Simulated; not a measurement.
# Layer-resolved density of states of Rh(310)

The density of states of Rh(310), projected onto the atoms of each layer (PBE-D3(BJ), 16 × 10 k-points in the plane). Symbols along the top name the layers, the dashed line is the Fermi level. The brightest or darkest 1 % of values share one colour.

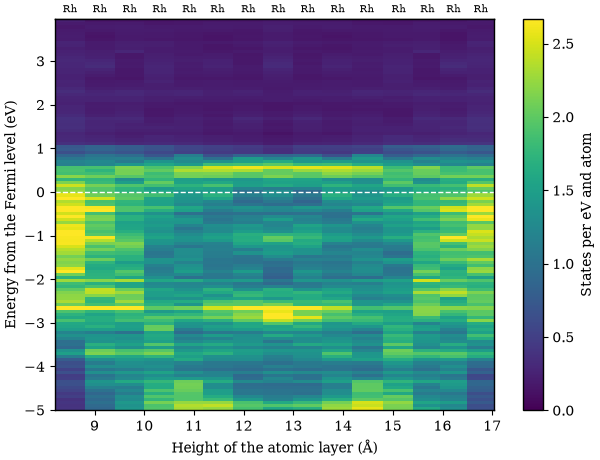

Within 1 eV of the Fermi level the lowest layer holds 2.15 states per eV and atom, the topmost 2.01 and the middle one 1.37. Near the lower face the layers keep the bulk's spacing, near the upper one they are relaxed.

Unless a measurement is named, the values are calculated.

Cost of the run (SCF and DOS, PBE-D3(BJ), Rh, 15 atoms, k-mesh 16×10×1, cutoff 420 eV): 3.9 min of wall time on 4 threads of AMD EPYC 7B13 (Zen 3), shared host.
